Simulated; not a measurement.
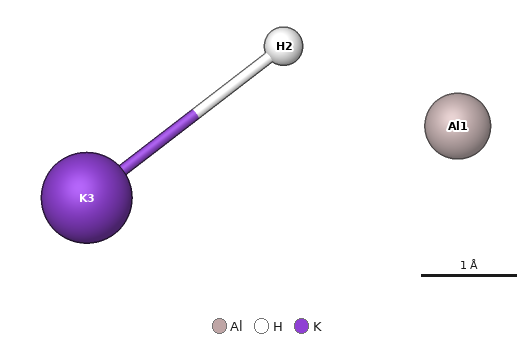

Figure 1. The input geometry of run 1 (ball-and-stick view, seen at a tilt; atoms are numbered from 1 in the order of the input). Sticks mark near contacts.

## What a change does: single-point calculation on AlKH

System: AlKH, multiplicity 2.
Method of run 1: UKS PBE0-D4/def2-SVPD.

Text and figures count atoms from 1; the logs count them from 0 in places.

Input file, run 1:
```yaml
crystal:
  periodic: [false, false, false]
  atoms:
    - { symbol: Al, position_ang: [-2.474, 0.0, 0.0] }
    - { symbol: H, position_ang: [0.0, 0.0, 0.0] }
    - { symbol: K, position_ang: [1.342, 2.324412, 0.0] }
magnetization:
  spin_polarized: true
  initial_magnetization: 1
basis:
  gaussian: { orbitals: def2-SVPD }
hamiltonian:
  xc: pbe0
  dispersion: d4
output:
  forces: true
```

Command:
```bash
dft run input.yaml --threads 1 --pin off --max-ram 2560MiB --backend cpu --events-out ev --progress --plain --runs-dir out
```

Hardware: 1 thread of Arm Neoverse V2, 24 GiB of memory available, shared host.

Output (run 1):
```
Engine: dft, aarch64-unknown-linux-gnu
Functional definition: PBE0
  parameter a = 0.25
  parameter kappa = 0.804
  parameter beta = 0.06672455060314922
  exchange = (1 - a)*pbe_x(kappa = kappa, mu = beta*pi^2/3) + a*exact_x
  correlation = pbe_c(beta = beta)
550 factors; integrals over basis functions are off by at most 4.7e-4 eV
mean field evaluation 1: about -22922.4325 eV, gradient 9.0e0 eV
mean field evaluation 2: about -22922.5568 eV, gradient 7.9e0 eV
mean field evaluation 4: about -22923.5136 eV, gradient 5.3e-1 eV
mean field evaluation 8: about -22923.5252 eV, gradient 6.2e-2 eV
mean field evaluation 16: about -22923.5254 eV, gradient 2.0e-4 eV
mean field evaluation 32: about -22923.2562 eV, gradient 1.2e-1 eV
mean field evaluation 64: about -22923.5134 eV, gradient 6.8e-1 eV
mean field -22923.52541202 eV, -842.4240207682 hartree, gradient 2.2e-6 eV, S^2 0.754643; 9 other end points of the search recorded, 0 dependent functions left out
the calculation of the forces begins
reference -22923.52545267 eV, -842.4240222618 hartree; 17, 16 occupied and 42, 43 virtual orbitals, 550 factors
Total energy: -22923.61815058 eV, -842.4274288472 hartree
Atom 0 at    -2.474000     0.000000     0.000000 Å, force     1.302451     0.173280     0.000000 eV/Å
Atom 1 at     0.000000     0.000000     0.000000 Å, force    -1.072480    -0.094402     0.000000 eV/Å
Atom 2 at     1.342000     2.324412     0.000000 Å, force    -0.229971    -0.078877    -0.000000 eV/Å
Dipole moment:     1.195943     0.890385     0.000000 e Å
```

For run 2 the input was changed thus:
```diff
-    - { symbol: Al, position_ang: [-2.474, 0.0, 0.0] }
+    - { symbol: Al, position_ang: [-1.463, 0.0, 0.0] }
-    - { symbol: K, position_ang: [1.342, 2.324412, 0.0] }
+    - { symbol: K, position_ang: [1.808, 3.131548, 0.0] }
```

Predict how the results change.

With the same method and basis, run 2 lies 7.8 kcal/mol lower. The largest force goes from 1.314 to 3.328 eV/Å.

Output (run 2):
```
Engine: dft, aarch64-unknown-linux-gnu
Functional definition: PBE0
  parameter a = 0.25
  parameter kappa = 0.804
  parameter beta = 0.06672455060314922
  exchange = (1 - a)*pbe_x(kappa = kappa, mu = beta*pi^2/3) + a*exact_x
  correlation = pbe_c(beta = beta)
550 factors; integrals over basis functions are off by at most 1.1e-3 eV
mean field evaluation 1: about -22922.3084 eV, gradient 8.7e0 eV
mean field evaluation 2: about -22918.1808 eV, gradient 1.5e1 eV
mean field evaluation 4: about -22923.7860 eV, gradient 1.2e0 eV
mean field evaluation 8: about -22923.8251 eV, gradient 5.7e-2 eV
mean field evaluation 16: about -22923.8253 eV, gradient 1.4e-3 eV
mean field evaluation 32: about -22923.3050 eV, gradient 4.6e0 eV
mean field evaluation 64: about -22923.0936 eV, gradient 3.0e0 eV
mean field -22923.82528562 eV, -842.4350409197 hartree, gradient 2.5e-5 eV, S^2 0.751485; 9 other end points of the search recorded, 0 dependent functions left out
the calculation of the forces begins
reference -22923.82531537 eV, -842.4350420129 hartree; 17, 16 occupied and 42, 43 virtual orbitals, 550 factors
Total energy: -22923.95440525 eV, -842.4397859787 hartree
Atom 0 at    -1.463000     0.000000     0.000000 Å, force    -3.132180     0.208706     0.000000 eV/Å
Atom 1 at     0.000000     0.000000     0.000000 Å, force     3.328030    -0.038364    -0.000000 eV/Å
Atom 2 at     1.808000     3.131548     0.000000 Å, force    -0.195849    -0.170341     0.000000 eV/Å
Dipole moment:     0.934464     0.380296     0.000000 e Å
```

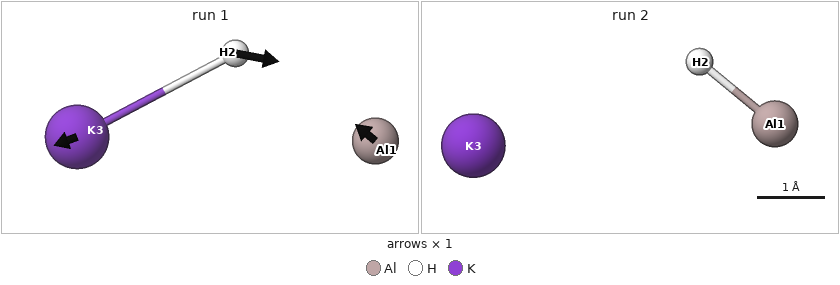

Figure 2. The two input geometries at one scale (ball-and-stick view, seen on its broad side). The black arrows on the first give the shifts of the atoms after the best rigid fit, at true length. H2 moves most after the best rigid fit: 0.67 Å. Largest moves by element: H 0.67 Å, Al 0.40 Å, K 0.38 Å. Among the contacts that change: Al1–H2 2.474 → 1.463 Å, H2–K3 2.684 → 3.616 Å.

The two runs side by side:

```tsv
quantity	run 1	run 2
outcome	converged	converged
total energy (hartree)	−842.427429	−842.439786
⟨S²⟩	0.755	0.751
largest force (eV/Å)	1.314	3.328
basis functions	59	59
wall time (shared host)	11 s	14 s
```
